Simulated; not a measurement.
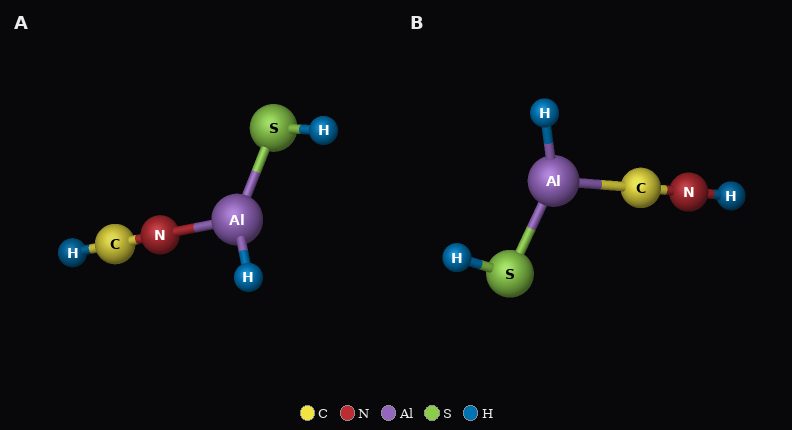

2 stationary structures of one formula. State: charge +1, singlet. Geometries: PBE0-D4/def2-TZVP. Electronic energies: RHF-CCSD(T) (frozen core)/def2-TZVPP, without zero-point energy. No frequency run is at hand to confirm each as a minimum. Each is one conformer, not always the lowest.

### Rank them by energy, lowest first.

A is lowest (Cs); B lies 13.0 kcal/mol above it (Cs).

Give E(B) − E(A) in kcal/mol at these levels too: r2SCAN-D4/def2-TZVPP; PBE0-D4/def2-TZVPP; RHF-CCSD(T) (frozen core)/def2-TZVPP; PBE0-D4/def2-TZVP; ωB97M-V/def2-TZVPP; B3LYP-D4/def2-TZVPP; PBE-D4/def2-TZVPP.

```json
{"level": "r2SCAN-D4/def2-TZVPP", "E(B) − E(A) (kcal/mol)": "+12.6"}
{"level": "PBE0-D4/def2-TZVPP", "E(B) − E(A) (kcal/mol)": "+11.9"}
{"level": "RHF-CCSD(T) (frozen core)/def2-TZVPP", "E(B) − E(A) (kcal/mol)": "+13.0"}
{"level": "PBE0-D4/def2-TZVP", "E(B) − E(A) (kcal/mol)": "+12.1"}
{"level": "ωB97M-V/def2-TZVPP", "E(B) − E(A) (kcal/mol)": "+12.1"}
{"level": "B3LYP-D4/def2-TZVPP", "E(B) − E(A) (kcal/mol)": "+12.9"}
{"level": "PBE-D4/def2-TZVPP", "E(B) − E(A) (kcal/mol)": "+11.6"}
```

Cost: 14 timed runs behind this (inputs of 7 atoms) needed 1.7 to 41 s of wall time each (median 3.9 s), on 2 threads of Arm Neoverse V2. For example: PBE-D4/def2-TZVPP (2 runs), 1.7 to 2.1 s each; PBE0-D4/def2-TZVP relaxation, 41 s. This isn't a like-for-like benchmark. The hosts were shared, and the program was a development build.
